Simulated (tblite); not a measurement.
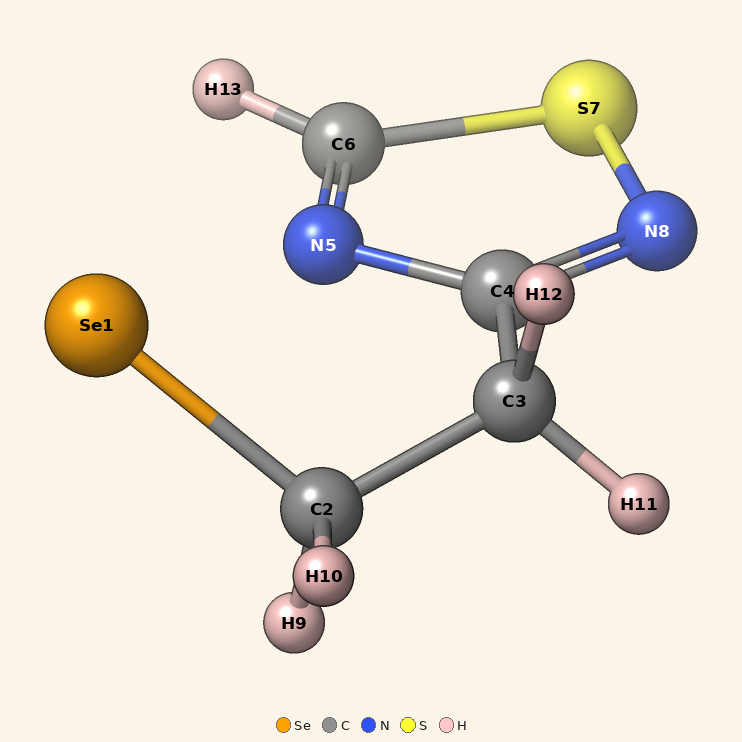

Distant atoms are faded towards the background colour. The species is neutral and a spin doublet. The geometry was computed by an optimisation with GFN2-xTB. A GFN2-xTB frequency run at this geometry shows a minimum.

What is the conformation of the ring C4–N5–C6–S7–N8?

Answer. It is planar. The Cremer–Pople amplitude Q is 0.01 Å.

Give the torsion angles round the ring, beginning with the bond from its second to its third atom.

Answer. 0°, 0°, 0°, 1°, −1°.

Timing: the GFN2-xTB harmonic vibrations run behind this (13 atoms in its input) took 0.46 s (wall time) on one thread of Arm Neoverse V1, with a peak memory of 0.17 GiB. The host was shared with other jobs.
